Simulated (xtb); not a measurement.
C₂H₉AsSi₂: energy and gradient calculation

The run: energy and gradient calculation of C₂H₉AsSi₂, multiplicity 3, SMILES C=C([SiH3])[SiH2][AsH2]. Method and program: GFN2-xTB (xtb 6.7.1).

The geometry is that of the parent species in another charge or spin state. The geometry comes from this level: GFN2-xTB.

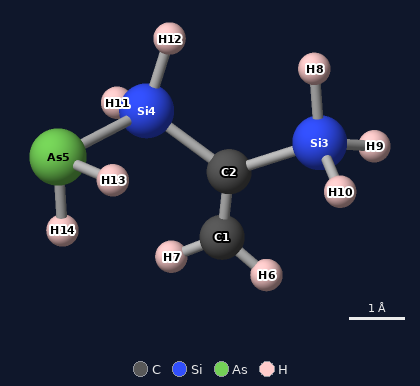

*The structure as given in the input (ball-and-stick view, seen at a tilt; atoms are numbered from 1 in the order of the input).*

**Input file (struc.tmol)**
```
$coord
     -1.337056822218      2.811912473443      0.006179404428  c
     -0.306948214423      0.663804095797      0.807517767575  c
      2.357130984291      0.771423998595      3.194865472599  si
     -1.486666439504     -2.431416118250     -0.572700399329  si
     -0.588422920686     -2.776007677075     -4.871638360240  as
     -0.740583668241      4.643831875917      0.685195795528  h
     -2.848384187648      2.857152516867     -1.372715954189  h
      3.156371751440     -1.806105743611      3.797744798138  h
      1.479050843222      2.051429989110      5.488633939931  h
      4.489346765228      2.175981837984      2.113998821096  h
     -4.240186375697     -2.584011502813     -0.168072241524  h
     -0.331306784169     -4.535909616939      0.835580200526  h
      1.998649938449     -1.661182647114     -4.544356692716  h
     -1.601013767305     -0.180941276433     -5.400232551821  h
$end
```

Command:
```bash
xtb struc.tmol --uhf 2 --grad --gfn 2 > xtb.out
```

**The program's output**
```
* xtb version 6.7.1
   ID    Z sym.   atoms
    1    6 c      1, 2
    2   14 si     3, 4
    3   33 as     5
    4    1 h      6-14

           -------------------------------------------------
          |                Calculation Setup                |
           -------------------------------------------------

          program call               : xtb struc.tmol --uhf 2 --grad --gfn 2
          coordinate file            : struc.tmol
          omp threads                :                     1

           -------------------------------------------------
          |                 G F N 2 - x T B                 |
           -------------------------------------------------

      * Hamiltonian:
        H0-scaling (s, p, d)           1.850000    2.230000    2.230000
        zeta-weighting                 0.500000
      * Dispersion:
        s8                             2.700000
        a1                             0.520000
        a2                             5.000000
        s9                             5.000000
      * Repulsion:
        kExp                           1.500000    1.000000
        rExp                           1.000000
      * Coulomb:
        alpha                          2.000000
        third order                    shell-resolved
        anisotropic                    true
        a3                             3.000000
        a5                             4.000000
        cn-shift                       1.200000
        cn-exp                         4.000000
        max-rad                        5.000000

          ...................................................
          :                      SETUP                      :
          :.................................................:
          :  # basis functions                  47          :
          :  # atomic orbitals                  44          :
          :  # shells                           22          :
          :  # electrons                        30          :
          :  max. iterations                   250          :
          :  Hamiltonian                  GFN2-xTB          :
          :  restarted?                      false          :
          :  GBSA solvation                  false          :
          :  PC potential                    false          :
          :  electronic temp.          300.0000000     K    :
          :  accuracy                    1.0000000          :
          :  -> integral cutoff          0.2500000E+02      :
          :  -> integral neglect         0.1000000E-07      :
          :  -> SCF convergence          0.1000000E-05 Eh   :
          :  -> wf. convergence          0.1000000E-03 e    :
          :  Broyden damping             0.4000000          :
          :  net charge                          0          :
          :  unpaired electrons                  2          :
          ...................................................

 iter      E             dE          RMSdq      gap      omega  full diag
   1    -14.5032008 -0.145032E+02  0.831E+00    0.24       0.0  T
   2    -14.5948576 -0.916568E-01  0.559E+00    0.32       1.0  T
   3    -14.6644011 -0.695435E-01  0.301E+00    0.75       1.0  T
   4    -14.6381854  0.262157E-01  0.239E+00    0.33       1.0  T
   5    -14.6755036 -0.373182E-01  0.134E+00    0.80       1.0  T
   6    -14.6792187 -0.371508E-02  0.566E-01    0.65       1.0  T
   7    -14.6792731 -0.543986E-04  0.643E-01    0.71       1.0  T
   8    -14.6806367 -0.136356E-02  0.137E-01    0.69       1.0  T
   9    -14.6805473  0.893366E-04  0.114E-01    0.71       1.0  T
  10    -14.6806389 -0.915435E-04  0.647E-02    0.69       1.0  T
  11    -14.6806444 -0.550540E-05  0.559E-02    0.69       1.0  T
  12    -14.6806483 -0.397940E-05  0.146E-02    0.69       1.8  T
  13    -14.6806481  0.242739E-06  0.192E-02    0.69       1.4  T
  14    -14.6806490 -0.857569E-06  0.386E-03    0.69       6.9  T
  15    -14.6806490 -0.120850E-07  0.111E-03    0.69      24.2  T
  16    -14.6806490 -0.739506E-09  0.325E-04    0.69      82.3  T
  17    -14.6806490 -0.459492E-09  0.120E-04    0.69     222.6  T

   *** convergence criteria satisfied after 17 iterations ***

         #    Occupation            Energy/Eh            Energy/eV
      -------------------------------------------------------------
         1        2.0000           -0.7235479             -19.6887
       ...           ...                  ...                  ...
        10        2.0000           -0.4205210             -11.4430
        11        2.0000           -0.4150919             -11.2952
        12        2.0000           -0.4062080             -11.0535
        13        2.0000           -0.3913851             -10.6501
        14        1.9971           -0.3727052             -10.1418
        15        1.0029           -0.3616013              -9.8397
        16        1.0000           -0.2202857              -5.9943 (HOMO)
        17        0.0000           -0.1949015              -5.3035 (LUMO)
        18                         -0.1898631              -5.1664
        19                         -0.1654349              -4.5017
        20                         -0.1568154              -4.2672
        21                         -0.1519057              -4.1336
       ...                                ...                  ...
        44                          1.1662970              31.7366
      -------------------------------------------------------------
                  HL-Gap            0.0253842 Eh            0.6907 eV
             Fermi-level           -0.2873746 Eh           -7.8199 eV

 transition dipole moment (au) for excitation:          15          16
     X       Y       Z
  -0.1313   0.5375   0.5124  total (au/Debye):    0.754   1.917
 dE (eV)             :    3.845
 oscillator strength :  0.75769E-01

 SCC (total)                   0 d,  0 h,  0 min,  0.036 sec
 SCC setup                      ...        0 min,  0.000 sec (  0.454%)
 Dispersion                     ...        0 min,  0.000 sec (  0.290%)
 classical contributions        ...        0 min,  0.000 sec (  0.098%)
 integral evaluation            ...        0 min,  0.004 sec ( 10.205%)
 iterations                     ...        0 min,  0.017 sec ( 46.830%)
 molecular gradient             ...        0 min,  0.009 sec ( 24.793%)
 printout                       ...        0 min,  0.006 sec ( 17.268%)

         :::::::::::::::::::::::::::::::::::::::::::::::::::::
         ::                     SUMMARY                     ::
         :::::::::::::::::::::::::::::::::::::::::::::::::::::
         :: total energy             -14.511268870341 Eh    ::
         :: gradient norm              0.094571154160 Eh/a0 ::
         :: HOMO-LUMO gap              0.690738955006 eV    ::
         ::.................................................::
         :: SCC energy               -14.680610422599 Eh    ::
         :: -> isotropic ES            0.023773960717 Eh    ::
         :: -> anisotropic ES          0.006345501728 Eh    ::
         :: -> anisotropic XC          0.005765066123 Eh    ::
         :: -> dispersion             -0.012047841601 Eh    ::
         :: repulsion energy           0.169341552258 Eh    ::
         :: add. restraining           0.000000000000 Eh    ::
         :: total charge               0.000000000008 e     ::
         :::::::::::::::::::::::::::::::::::::::::::::::::::::

           -------------------------------------------------
          |                Property Printout                |
           -------------------------------------------------

    * Orbital Energies and Occupations

         #    Occupation            Energy/Eh            Energy/eV
      -------------------------------------------------------------
         1        2.0000           -0.7235479             -19.6887
       ...           ...                  ...                  ...
         4        2.0000           -0.5664008             -15.4126
         5        2.0000           -0.4957587             -13.4903
         6        2.0000           -0.4607754             -12.5383
         7        2.0000           -0.4520588             -12.3011
         8        2.0000           -0.4328595             -11.7787
         9        2.0000           -0.4294598             -11.6862
        10        2.0000           -0.4205210             -11.4430
        11        2.0000           -0.4150919             -11.2952
        12        2.0000           -0.4062080             -11.0535
        13        2.0000           -0.3913851             -10.6501
        14        1.9971           -0.3727052             -10.1418
        15        1.0029           -0.3616013              -9.8397
        16        1.0000           -0.2202857              -5.9943 (HOMO)
        17        0.0000           -0.1949015              -5.3035 (LUMO)
        18                         -0.1898631              -5.1664
        19                         -0.1654349              -4.5017
        20                         -0.1568154              -4.2672
        21                         -0.1519057              -4.1336
        22                         -0.1414770              -3.8498
        23                         -0.1285898              -3.4991
        24                         -0.1126318              -3.0649
        25                         -0.0649113              -1.7663
        26                         -0.0598056              -1.6274
        27                         -0.0357721              -0.9734
       ...                                ...                  ...
        44                          1.1662970              31.7366
      -------------------------------------------------------------
                  HL-Gap            0.0253842 Eh            0.6907 eV
             Fermi-level           -0.2873746 Eh           -7.8199 eV

     #   Z          covCN         q      C6AA      α(0)
     1   6 c        2.893    -0.154    31.976     9.271
     2   6 c        2.731    -0.186    32.845     9.383
     3  14 si       3.678     0.430    99.045    19.068
     4  14 si       3.681     0.438    98.814    19.045
     5  33 as       2.868     0.040   213.122    26.755
     6   1 h        0.926     0.020     2.739     2.588
     7   1 h        0.925     0.014     2.832     2.632
     8   1 h        0.918    -0.124     6.479     3.981
     9   1 h        0.918    -0.092     5.298     3.600
    10   1 h        0.917    -0.101     5.600     3.701
    11   1 h        0.915    -0.095     5.377     3.627
    12   1 h        0.916    -0.117     6.214     3.899
    13   1 h        0.972    -0.034     3.709     3.010
    14   1 h        0.972    -0.039     3.822     3.055

 Mol. C6AA /au·bohr⁶  :       4205.114223
 Mol. C8AA /au·bohr⁸  :     178888.601672
 Mol. α(0) /au        :        113.614866

Wiberg/Mayer (AO) data.
largest (>0.10) Wiberg bond orders for each atom

 ---------------------------------------------------------------------------
     #   Z sym  total        # sym  WBO       # sym  WBO       # sym  WBO
 ---------------------------------------------------------------------------
     1   6 c    3.735 --     2 c    1.586     6 h    0.939     7 h    0.932
                             4 si   0.124
     2   6 c    3.769 --     1 c    1.586     4 si   0.991     3 si   0.877
                             5 as   0.143
     3  14 si   3.770 --     8 h    0.885    10 h    0.879     2 c    0.877
                             9 h    0.865     4 si   0.103
     4  14 si   3.691 --     2 c    0.991    12 h    0.854    11 h    0.849
                             5 as   0.712     1 c    0.124     3 si   0.103
     5  33 as   3.144 --    14 h    0.986    13 h    0.980     4 si   0.712
                             2 c    0.143
     6   1 h    0.998 --     1 c    0.939
     7   1 h    0.998 --     1 c    0.932
     8   1 h    0.985 --     3 si   0.885
     9   1 h    0.979 --     3 si   0.865
    10   1 h    0.989 --     3 si   0.879
    11   1 h    0.990 --     4 si   0.849
    12   1 h    0.986 --     4 si   0.854
    13   1 h    0.999 --     5 as   0.980
    14   1 h    0.998 --     5 as   0.986
 ---------------------------------------------------------------------------

Topologies differ in total number of bonds
Writing topology from bond orders to xtbtopo.mol

molecular dipole:
                 x           y           z       tot (Debye)
 q only:        0.002      -0.617      -0.135
   full:       -0.111      -0.253      -0.503       1.459
molecular quadrupole (traceless):
                xx          xy          yy          xz          yz          zz
 q only:       -0.438       1.799      -0.140       0.842       2.361       0.578
  q+dip:       -0.116       1.402       0.928       1.536       2.559      -0.812
   full:       -0.207       0.586       0.360       1.818       1.560      -0.153

           -------------------------------------------------
          | TOTAL ENERGY              -14.511268870341 Eh   |
          | GRADIENT NORM               0.094571154160 Eh/α |
          | HOMO-LUMO GAP               0.690738955006 eV   |
           -------------------------------------------------

------------------------------------------------------------------------
------------------------------------------------------------------------
 total:
 *  cpu-time:     0 d,  0 h,  0 min,  0.055 sec
 * ratio c/w:     1.000 speedup
 SCF:
 *  cpu-time:     0 d,  0 h,  0 min,  0.036 sec
 * ratio c/w:     1.000 speedup
```

**Standard error**
```
normal termination of xtb
```

**Summary**

```tsv
quantity	value
outcome	converged
electrons treated	30
total energy	−14.511269 hartree
dispersion energy	−0.012048 hartree
basis functions	47
largest force	3.081 eV/Å
dipole moment	1.46 D
hardware	1 thread of Intel Xeon @ 2.50GHz (Skylake/Cascade Lake), 192 GiB of memory available, shared host
peak memory	0.07 GiB
```
